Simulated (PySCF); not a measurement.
# C₄H₉B: NMR shifts, electronic excitations and K edges in gas and solvents, part 2 of 2

PySCF 2.14.0. Atoms count from 0. Earlier steps stand in the parts before.

## (7) TDDFT and polarisability: CAM-B3LYP/def2-SVPD in water

The job: settings as JSON, then the geometry in Å.

```
{"job": {"kind": "uv", "xc": "CAM-B3LYP", "basis": "def2-SVPD", "solvent": "water", "nstates": 6, "ntriplets": 0}, "charge": 0, "multiplicity": 1}
B     -0.068492     1.513556     0.198411
C     -1.255921     0.559668    -0.175171
C     -0.693741    -0.855129     0.025937
C      0.807170    -0.734492    -0.259649
C      1.218645     0.626096     0.321521
H     -0.133592     2.711535     0.361084
H     -2.239059     0.755153     0.279456
H     -1.389150     0.762741    -1.262255
H     -0.843192    -1.158302     1.077661
H     -1.184018    -1.623582    -0.593141
H      1.385166    -1.584259     0.137748
H      0.972528    -0.727119    -1.351911
H      2.169281     1.039061    -0.048824
H      1.343843     0.543204     1.425234
```

Method: TDDFT CAM-B3LYP/def2-SVPD, vertical, IEF-PCM water (non-equilibrium linear response), core orbitals frozen in the response.

Standard output:

```text
coarse grid: 11016 points
cycle   1  E = -182.3766156654  dE =  5.202e-01  |g| = 3.204e-01  |ddm| = 5.206e+00
cycle   2  E = -182.3875884427  dE = -1.097e-02  |g| = 2.709e-01  |ddm| = 8.828e-01
cycle   3  E = -182.4065325971  dE = -1.894e-02  |g| = 2.841e-02  |ddm| = 3.843e-01
cycle   4  E = -182.4067712971  dE = -2.387e-04  |g| = 6.462e-03  |ddm| = 7.391e-02
cycle   5  E = -182.4067811782  dE = -9.881e-06  |g| = 2.402e-03  |ddm| = 1.428e-02
final grid: 104392 points
cycle   6  E = -182.4458666832  dE = -3.181e-05  |g| = 4.167e-03  |ddm| = 6.711e-02
cycle   7  E = -182.4458671985  dE = -5.153e-07  |g| = 4.021e-03  |ddm| = 1.206e-02
cycle   8  E = -182.4458713147  dE = -4.116e-06  |g| = 1.309e-04  |ddm| = 5.064e-03
cycle   9  E = -182.4458713217  dE = -7.055e-09  |g| = 5.458e-05  |ddm| = 6.219e-04
cycle  10  E = -182.4458713227  dE = -9.755e-10  |g| = 1.216e-05  |ddm| = 1.592e-04
converged SCF energy = -182.4458713227

Static polarisability (au): isotropic 80.640, principal 72.913 84.490 84.518

Singlet excitations
state   eV       nm        f      main configurations
  1   5.8958    210.3   0.00042   H->L 0.96
  2   6.3347    195.7   0.00362   H-1->L 0.66, H-2->L 0.30
  3   7.5132    165.0   0.04498   H-2->L 0.67, H-1->L 0.30
  4   7.8318    158.3   0.00460   H-3->L 0.97
  5   7.8719    157.5   0.01119   H-4->L 0.97
  6   8.0570    153.9   0.01057   H->L+1 0.92
```

It took 43 s on 1 thread, shared host.

This run: HOMO -9.65 eV, LUMO 0.58 eV; lowest singlet 5.90 eV.

## (8) Core excitations: BHandHLYP/aug-pcX-1+pcseg-1

The job, as its differences from that of step 7:

```diff
@@ -1,2 +1,2 @@
-{"job": {"kind": "uv", "xc": "CAM-B3LYP", "basis": "def2-SVPD", "solvent": "water", "nstates": 6, "ntriplets": 0}, "charge": 0, "multiplicity": 1}
+{"job": {"kind": "xas", "xc": "BHandHLYP", "basis": {"default": "aug-pcX-1", "H": "pcseg-1"}}, "charge": 0, "multiplicity": 1}
 B     -0.068492     1.513556     0.198411
```

Method: core-valence-separated TDA BHandHLYP/aug-pcX-1 H:pcseg-1, K edges, non-relativistic, gas phase.

Standard output:

```text
coarse grid: 11016 points
cycle   1  E = -182.4760896167  dE =  5.398e-01  |g| = 3.314e-01  |ddm| = 4.321e+00
cycle   2  E = -182.4925437069  dE = -1.645e-02  |g| = 2.479e-01  |ddm| = 7.647e-01
cycle   3  E = -182.5077293653  dE = -1.519e-02  |g| = 4.588e-02  |ddm| = 3.758e-01
cycle   4  E = -182.5082746931  dE = -5.453e-04  |g| = 7.562e-03  |ddm| = 9.562e-02
cycle   5  E = -182.5082868214  dE = -1.213e-05  |g| = 2.666e-03  |ddm| = 1.485e-02
cycle   6  E = -182.5082885619  dE = -1.741e-06  |g| = 3.966e-04  |ddm| = 3.638e-03
final grid: 104392 points
cycle   7  E = -182.5438206246  dE = -6.400e-05  |g| = 3.203e-03  |ddm| = 4.025e-02
cycle   8  E = -182.5438210128  dE = -3.882e-07  |g| = 2.685e-03  |ddm| = 7.550e-03
cycle   9  E = -182.5438227617  dE = -1.749e-06  |g| = 2.460e-04  |ddm| = 3.777e-03
cycle  10  E = -182.5438227771  dE = -1.548e-08  |g| = 6.382e-05  |ddm| = 5.063e-04
cycle  11  E = -182.5438227781  dE = -9.939e-10  |g| = 1.472e-05  |ddm| = 1.014e-04
converged SCF energy = -182.5438227781

B K edge
   eV          f      from atoms
  185.652   0.09061   B0
  190.506   0.00677   B0
  191.016   0.00209   B0
  191.141   0.00551   B0
  191.192   0.00133   B0
  191.910   0.00135   B0
  192.089   0.00027   B0
  192.238   0.00013   B0

C K edge
   eV          f      from atoms
  283.696   0.00304   C1 C4
  283.697   0.00010   C4 C1
  284.847   0.02040   C1 C4
  284.848   0.00606   C4 C1
  285.235   0.00968   C3 C2
  285.237   0.00303   C2 C3
  285.362   0.01075   C1 C4
  285.363   0.03972   C4 C1
  285.432   0.00997   C2 C3
  285.434   0.00976   C3 C2
  285.855   0.00923   C2 C3
  285.864   0.04093   C3 C2
  286.007   0.00204   C1
  286.008   0.00224   C4
  286.361   0.00048   C1 C4
  286.362   0.00046   C4 C1
  286.594   0.00315   C2 C3
  286.596   0.00278   C3 C2
  286.656   0.00291   C2 C3
  286.658   0.00090   C3 C2
```

It took 37 s on 1 thread, shared host.

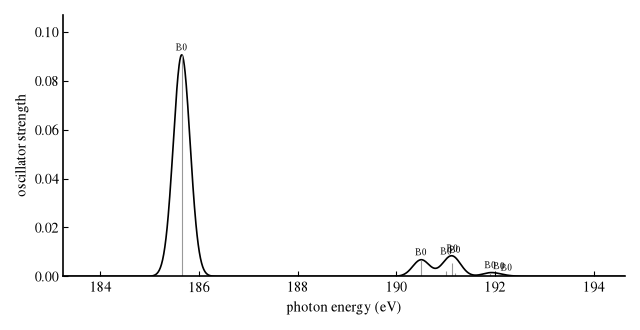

The B K edge. Lines are broadened to a width of 0.40 eV (Gaussian).

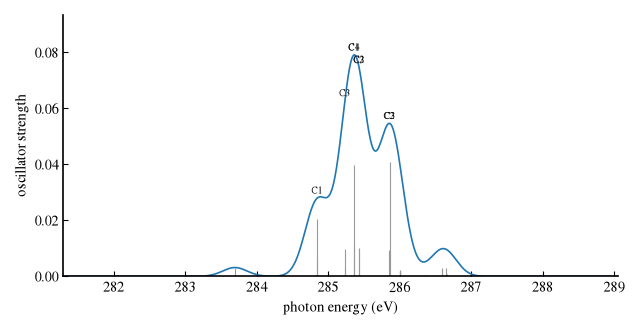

The C K edge. Lines are broadened to a width of 0.40 eV (Gaussian).

## (9) Comparing the runs: NMR shifts

Shifts (ppm), means over like atoms, with basis size and wall time:

```tsv
run	C1	C2	H5	H8	H6	B0	functions	time
PBE0/pcSseg-1 in cyclohexane	35.1	29.4	7.90	1.64	1.32	92.5	130	31 s
PBE0/pcSseg-1 in water	35.3	29.7	7.81	1.64	1.35	92.4	130	26 s
```

The continuum's effect on the ground state:

```tsv
solvent	ε	polarisation energy (Eh)	μ (D)
cyclohexane	2.02	-0.0005	0.38
water	78.36	-0.0015	0.44
```

## (10) Comparing the runs: electronic excitations

Excitations and ground-state properties, with basis size and wall time:

```tsv
run	lowest singlet (eV)	brightest (eV)	f	gap (eV)	α (Å³)	μ (D)	functions	time
CAM-B3LYP/def2-SVPD	5.91	7.58	0.034	10.23	8.83	0.38	172	63 s
CAM-B3LYP/def2-SVPD in cyclohexane	5.89	7.54	0.049	10.23	9.89	0.42	172	47 s
CAM-B3LYP/def2-SVPD in water	5.90	7.51	0.045	10.23	11.95	0.49	172	43 s
```

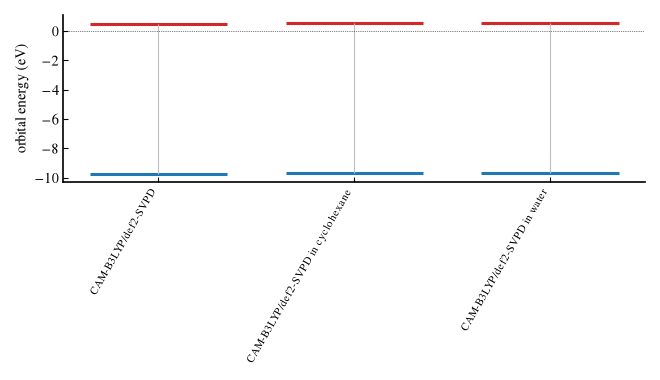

HOMO (blue) and LUMO (red) run by run.

The continuum's effect on the ground state:

```tsv
solvent	ε	polarisation energy (Eh)	μ (D)
cyclohexane	2.02	-0.0005	0.42
water	78.36	-0.0015	0.49
```

## (11) Summary of results

The summary covers parts 1 to 2.

| quantity | value |
| --- | --- |
| point group | C2 |
| rotational constants (main isotopes) | 6.91, 6.48, 3.76 GHz |
| 13C shifts against TMS (PBE0/pcSseg-1, cyclohexane, means over atoms taken as alike) | 35.1, 29.4 ppm |
| 1H shifts against TMS (PBE0/pcSseg-1, cyclohexane, means over atoms taken as alike) | 7.90, 1.64, 1.32 ppm |
| 11B shifts against BF3·OEt2 (PBE0/pcSseg-1, cyclohexane) | 92.5 ppm |
| lowest singlet (CAM-B3LYP/def2-SVPD) | 5.91 eV (210 nm), f = 0.000 |
| brightest single state of those computed | state 3, 7.58 eV, f = 0.034 |
| surface potential, least and greatest | -0.33 V and 1.04 V |
| B K edge | first line 185.65 eV, strongest 185.65 eV (f = 0.091) |
| C K edge | first line 283.70 eV, strongest 285.86 eV (f = 0.041) |
| range of the shift of C2 | 29.4 to 29.7 ppm |
| range of the lowest singlet | 5.89 to 5.91 eV |

**Reading.** Relaxing lowered the energy by 0.083 eV in 6 steps; the close pair that moved most is B0–H5, from 1.167 to 1.211 Å. No frequency check was run at this level, so the end point may be a saddle. At PBE0/pcSseg-1: The largest span, 179 ppm, is at B0, where the paramagnetic term is -181 ppm. The first singlet state (HOMO→LUMO 0.96) lies at 5.91 eV and is dark; of the 6 states computed, the strongest absorption comes from state 3 at 7.58 eV. At the B edge the strongest single line lifts a 1s electron of B0 into LUMO (weight 0.73), and it is the first line. At the C edge the strongest single line lifts a 1s electron of C3 and C2 into several orbitals, led by LUMO+4 (weight 0.29), 2.2 eV above the first line. Absolute edge energies from this method are off by several eV; spacings are better. In ppm, C2 (with its like atoms) moves most: its shift spreads over 0.3 ppm, from 29.4 (PBE0/pcSseg-1 in cyclohexane) to 29.7 (PBE0/pcSseg-1 in water). The continuum holds electrostatics alone: no hydrogen bonds to the solvent, and the gas-phase geometry is kept. The lowest singlet runs from 5.89 eV (CAM-B3LYP/def2-SVPD in cyclohexane) to 5.91 eV (CAM-B3LYP/def2-SVPD), while the orbital gap is 10.23 eV. The lowest state need not be the same one in every run.
